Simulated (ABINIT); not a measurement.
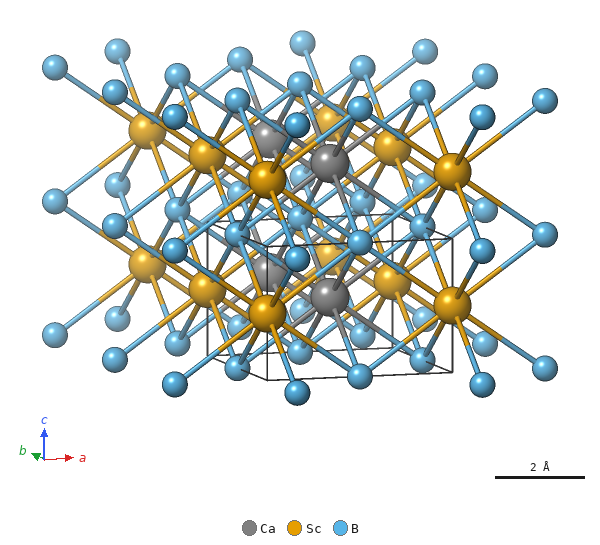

The input geometry (ball-and-stick view of the cell of the calculation, repeated 1 × 2 × 2, seen slightly off an axis; bonded neighbours outside the cell are drawn too). An atom can appear more than once, as a periodic image.

**Optical-spectrum calculation, with input and output: CaScB$_{2}$ (part 1 of 2)**

- system: CaScB$_{2}$ (P4/mmm, 4 atoms in the cell)
- method: Kohn-Sham DFT of a periodic cell, PBE, PseudoDojo NC SR PBE v0.4.1 standard, no spin polarisation (ABINIT 10.8.3)

The structure was built on a prototype by a generator; it need not be a known phase. Some settings of this run were made unusual or wrong on purpose.

The input
```
ndtset 3

pp_dirpath "./"
pseudos "Ca.upf, Sc.upf, B.upf"

acell 3*1.0 Angstrom
rprim
     4.4100300000     0.0000000000     0.0000000000
     0.0000000000     4.4100300000     0.0000000000
     0.0000000000     0.0000000000     3.0599500000
ntypat 3
znucl 20 21 5
natom 4
typat 1 2 3 3
xred
            1/2            1/2            1/2
            0.0            0.0            1/2
            1/2            0.0            0.0
            0.0            1/2            0.0

ecut 39.0

ngkpt 8 8 10
nshiftk 1
shiftk 0.5 0.5 0.5
istwfk *1

ixc 11

occopt 3
tsmear 0.05 eV

nstep 60

iomode 3
prteig 0
prtebands 0

nband1 18
tolvrs1 1.0e-12
prtden1 1
prtwf1 0
kptopt1 1

iscf2 -3
getden2 1
nband2 30
nbdbuf2 4
tolwfr2 1.0e-12
nstep2 120
prtden2 0
kptopt2 1

optdriver3 8
wfk_task3 "wfk_optics_fullbz"
getwfk3 2
nband3 76
kptopt3 1
prtevk3 1
inclvkb3 2
```

File optic.abi
```
&FILES
 ddkfile_1 = 'runo_DS3_1_EVK.nc',
 ddkfile_2 = 'runo_DS3_2_EVK.nc',
 ddkfile_3 = 'runo_DS3_3_EVK.nc',
 wfkfile = 'runo_DS3_WFK.nc'
/
&PARAMETERS
 broadening = 0.001837,
 domega = 0.002,
 maxomega = 0.8,
 scissor = 0.000000,
 tolerance = 0.002
/
&COMPUTATIONS
 num_lin_comp = 2,
 lin_comp = 11,33,
 num_nonlin_comp = 0
/
```

Hardware: 1 thread of Arm Neoverse V1, 24 GiB of memory available, shared host.

Launched with:
```bash
abinit run.abi > log 2>&1
optic optic.abi > optic.log 2>&1
```

Log
```
.Version 10.8.3 of ABINIT
 DATASET    1 : space group P4/m m m (#123); Bravais tP (primitive tetrag.)
================================================================================
 Values of the parameters that define the memory need for DATASET  1.
     intxc =       0    ionmov =       0      iscf =       7    lmnmax =       6
     lnmax =       6     mgfft =      48  mpssoang =       3    mqgrid =    3001
     natom =       4  nloc_mem =       1    nspden =       1   nspinor =       1
    nsppol =       1      nsym =      16    n1xccc =    2501    ntypat =       3
    occopt =       3   xclevel =       2
       mpw =        4691          nfft =       82944          nkpt =          50
================================================================================
================================================================================

 DATASET    2 : space group P4/m m m (#123); Bravais tP (primitive tetrag.)
================================================================================
 Values of the parameters that define the memory need for DATASET  2.
     intxc =       0    ionmov =       0      iscf =      -3    lmnmax =       6
     lnmax =       6     mgfft =      48  mpssoang =       3    mqgrid =    3001
     natom =       4  nloc_mem =       1    nspden =       1   nspinor =       1
    nsppol =       1      nsym =      16    n1xccc =    2501    ntypat =       3
    occopt =       3   xclevel =       2
       mpw =        4691          nfft =       82944          nkpt =          50
================================================================================
================================================================================

 DATASET    3 : space group P4/m m m (#123); Bravais tP (primitive tetrag.)
================================================================================
 Values of the parameters that define the memory need for DATASET  3.
     intxc =       0    ionmov =       0      iscf =       7    lmnmax =       6
     lnmax =       6     mgfft =      48  mpssoang =       3    mqgrid =    3001
     natom =       4  nloc_mem =       1    nspden =       1   nspinor =       1
    nsppol =       1      nsym =      16    n1xccc =    2501    ntypat =       3
    occopt =       3   xclevel =       2
       mpw =        4691          nfft =       82944          nkpt =          50
================================================================================
================================================================================

--------------------------------------------------------------------------------
------------- Echo of variables that govern the present computation ------------
--------------------------------------------------------------------------------
 -outvars: echo values of preprocessed input variables --------
            acell      1.8897261259E+00  1.8897261259E+00  1.8897261259E+00 Bohr
              amu      4.00780000E+01  4.49559100E+01  1.08110000E+01
             ecut      3.90000000E+01 Hartree
           getden1          0
           getden2          1
           getden3          0
           getwfk1          0
           getwfk2          0
           getwfk3          2
             iscf1          7
             iscf2         -3
             iscf3          7
              ixc          11
           jdtset        1    2    3
         kptrlatt        8    0    0      0    8    0      0    0   10
          kptrlen      5.78246746E+01
            natom           4
            nband1         18
            nband2         30
            nband3         76
           nbdbuf1          0
           nbdbuf2          4
           nbdbuf3          0
           ndtset           3
            ngfft          48      48      36
             nkpt          50
            nstep1         60
            nstep2        120
            nstep3         60
             nsym          16
           ntypat           3
           occopt           3
        optdriver1          0
        optdriver2          0
        optdriver3          8
           prtden1          1
           prtden2          0
           prtden3          1
        prtebands           0
           prteig           0
           prtevk1          0
           prtevk2          0
           prtevk3          1
            prtwf1          0
            prtwf2          1
            prtwf3          1
            rprim      4.4100300000E+00  0.0000000000E+00  0.0000000000E+00
                       0.0000000000E+00  4.4100300000E+00  0.0000000000E+00
                       0.0000000000E+00  0.0000000000E+00  3.0599500000E+00
           shiftk      5.00000000E-01  5.00000000E-01  5.00000000E-01
          spgroup         123
           tolvrs1     1.00000000E-12
           tolvrs2     0.00000000E+00
           tolvrs3     0.00000000E+00
           tolwfr1     0.00000000E+00
           tolwfr2     1.00000000E-12
           tolwfr3     0.00000000E+00
           tsmear      1.83746611E-03 Hartree
            typat      1  2  3  3
         wfk_task1          0
         wfk_task2          0
         wfk_task3          7
           xangst      2.2050150000E+00  2.2050150000E+00  1.5299750000E+00
                       0.0000000000E+00  0.0000000000E+00  1.5299750000E+00
                       2.2050150000E+00  0.0000000000E+00  0.0000000000E+00
                       0.0000000000E+00  2.2050150000E+00  0.0000000000E+00
            xcart      4.1668744535E+00  4.1668744535E+00  2.8912337295E+00
                       0.0000000000E+00  0.0000000000E+00  2.8912337295E+00
                       4.1668744535E+00  0.0000000000E+00  0.0000000000E+00
                       0.0000000000E+00  4.1668744535E+00  0.0000000000E+00
             xred      5.0000000000E-01  5.0000000000E-01  5.0000000000E-01
                       0.0000000000E+00  0.0000000000E+00  5.0000000000E-01
                       5.0000000000E-01  0.0000000000E+00  0.0000000000E+00
                       0.0000000000E+00  5.0000000000E-01  0.0000000000E+00
            znucl       20.00000   21.00000    5.00000

================================================================================

 chkinp: Checking input parameters for consistency, jdtset=   1.

 chkinp: Checking input parameters for consistency, jdtset=   2.

 chkinp: Checking input parameters for consistency, jdtset=   3.

================================================================================
== DATASET  1 ==================================================================

--- !DatasetInfo
iteration_state: {dtset: 1, }
dimensions: {natom: 4, nkpt: 50, mband: 18, nsppol: 1, nspinor: 1, nspden: 1, mpw: 4691, }
cutoff_energies: {ecut:  39.0, pawecutdg:  -1.0, }
electrons: {nelect:   2.70000000E+01, charge:   0.00000000E+00, occopt:   3.00000000E+00, tsmear:   1.83746611E-03, }
meta: {optdriver: 0, ionmov: 0, optcell: 0, iscf: 7, paral_kgb: 0, }
...

 Exchange-correlation functional for the present dataset will be:
  GGA: Perdew-Burke-Ernzerhof functional - ixc=11
  J.P.Perdew, K.Burke, M.Ernzerhof, PRL 77, 3865 (1996)

 Real(R)+Recip(G) space primitive vectors, cartesian coordinates (Bohr,Bohr^-1):
 R(1)=  8.3337489  0.0000000  0.0000000  G(1)=  0.1199940  0.0000000  0.0000000
 R(2)=  0.0000000  8.3337489  0.0000000  G(2)=  0.0000000  0.1199940  0.0000000
 R(3)=  0.0000000  0.0000000  5.7824675  G(3)=  0.0000000  0.0000000  0.1729366
 Unit cell volume ucvol=  4.0160029E+02 bohr^3
 Angles (23,13,12)=  9.00000000E+01  9.00000000E+01  9.00000000E+01 degrees

 getcut: wavevector=  0.0000  0.0000  0.0000  ngfft=  48  48  36
         ecut(hartree)=     39.000   => boxcut(ratio)=   2.04882

--- Pseudopotential description ------------------------------------------------
- pspini: atom type   1  psp file is ./Ca.upf
  20.00000  10.00000  171031                  znucl, zion, pspdat
12 -101130 2 -1 1766                          pspcod,pspxc,lmax,lloc,mmax
     nproj     2     2     2

- pspini: atom type   2  psp file is ./Sc.upf
  21.00000  11.00000  171031                  znucl, zion, pspdat
12 -101130 2 -1 1662                          pspcod,pspxc,lmax,lloc,mmax
     nproj     2     2     2

- pspini: atom type   3  psp file is ./B.upf
   5.00000   3.00000  171031                  znucl, zion, pspdat
12 -101130 1 -1 1534                          pspcod,pspxc,lmax,lloc,mmax
     nproj     2     2     0

   8.79990025E+02                                ecore*ucvol(ha*bohr**3)
--------------------------------------------------------------------------------

================================================================================

--- !BeginCycle
iteration_state: {dtset: 1, }
solver: {iscf: 7, nstep: 60, nline: 4, wfoptalg: 0, }
tolerances: {tolvrs: 1.00E-12, }
...

     iter   Etot(hartree)      deltaE(h)  residm     vres2
 ETOT  1  -92.752804449941    -9.275E+01 1.441E-01 6.711E+02
 ETOT  2  -92.518087885015     2.347E-01 5.338E-02 2.629E+03
 ETOT  3  -92.920337244812    -4.022E-01 9.190E-03 2.553E+01
 ETOT  4  -92.922439670691    -2.102E-03 1.041E-02 1.193E+01
 ETOT  5  -92.923671409198    -1.232E-03 4.304E-03 1.006E+00
 ETOT  6  -92.923797037299    -1.256E-04 3.739E-03 1.226E-03
 ETOT  7  -92.923798698281    -1.661E-06 3.276E-03 4.606E-04
 ETOT  8  -92.923798971657    -2.734E-07 3.506E-03 3.389E-04
 ETOT  9  -92.923799058889    -8.723E-08 2.273E-03 1.945E-05
 ETOT 10  -92.923799069586    -1.070E-08 2.084E-03 5.335E-07
 ETOT 11  -92.923799071364    -1.778E-09 1.620E-03 3.192E-07
 ETOT 12  -92.923799071795    -4.308E-10 1.536E-03 1.697E-09
 ETOT 13  -92.923799071879    -8.353E-11 1.324E-03 2.914E-09
 ETOT 14  -92.923799071896    -1.792E-11 1.098E-03 2.244E-11
 ETOT 15  -92.923799071902    -5.727E-12 8.965E-04 6.630E-11
 ETOT 16  -92.923799071903    -4.547E-13 6.759E-04 6.368E-12
 ETOT 17  -92.923799071902     4.263E-13 5.372E-04 1.195E-13

 At SCF step   17       vres2   =  1.19E-13 < tolvrs=  1.00E-12 =>converged.

 Cartesian components of stress tensor (hartree/bohr^3)
  sigma(1 1)= -1.13774262E-05  sigma(3 2)=  0.00000000E+00
  sigma(2 2)= -1.13774262E-05  sigma(3 1)=  0.00000000E+00
  sigma(3 3)=  2.07548126E-05  sigma(2 1)=  0.00000000E+00
```

Timing: the ABINIT run behind this (4 atoms in its input) took 9.2 min of wall time on one thread of Arm Neoverse V1. The machine was shared with other jobs.
